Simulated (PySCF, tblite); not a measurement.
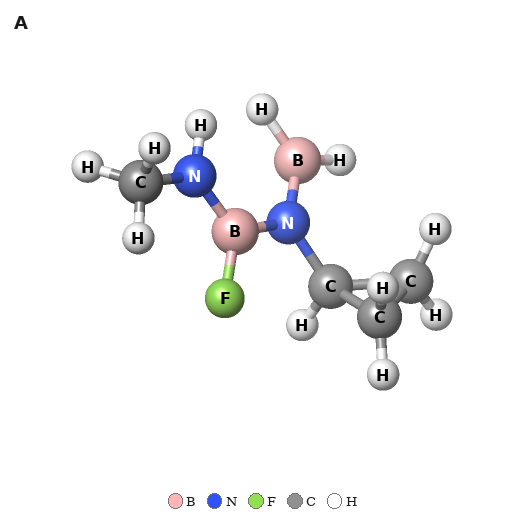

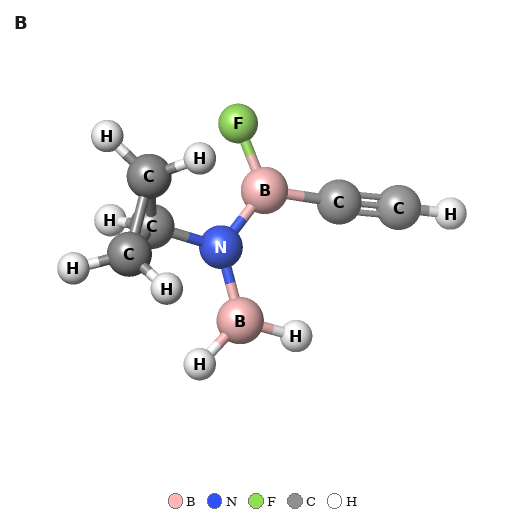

Two related species, optimised with GFN2-xTB; properties computed with PySCF 2.14.0. Both: charge 0, singlet.

Question: What are A and B?

Answer: A is C4H11B2FN2 (BN(B(F)NC)C1CC1), B is C5H8B2FN (BN(B(F)C#C)C1CC1).

Compare them. With PBE0/pcSseg-1: dipole moment (D), HOMO–LUMO gap (eV), HOMO energy (Kohn–Sham orbital) (eV), shielding of F (ppm), Hirshfeld charge of F (e), IAO charge of F (e). With GFN2-xTB: mean F–B length (Å).

```tsv
quantity	A	B
dipole moment (D)	1.04	0.63
HOMO–LUMO gap (eV)	6.80	6.77
HOMO energy (Kohn–Sham orbital) (eV)	−7.12	−8.09
shielding of F (ppm)	313.6	240.0
Hirshfeld charge of F (e)	−0.14	−0.13
IAO charge of F (e)	−0.35	−0.31
mean F–B length (Å)	1.346	1.334
```

Each is one conformer, and GFN2-xTB frequency runs at these geometries show minima.

The geometry is semi-empirical. Around B such bond lengths and angles can be off by a tenth of an ångström or more and by several degrees, and values that hang on the shape move with them.

Wall-clock times with 17 to 20 atoms in the input: PBE0/pcSseg-1 NMR shielding in PySCF (2 runs), 71 to 75 s each. They ran on one thread of Arm Neoverse N1. The times give a sense of scale. The hosts were shared with other jobs.
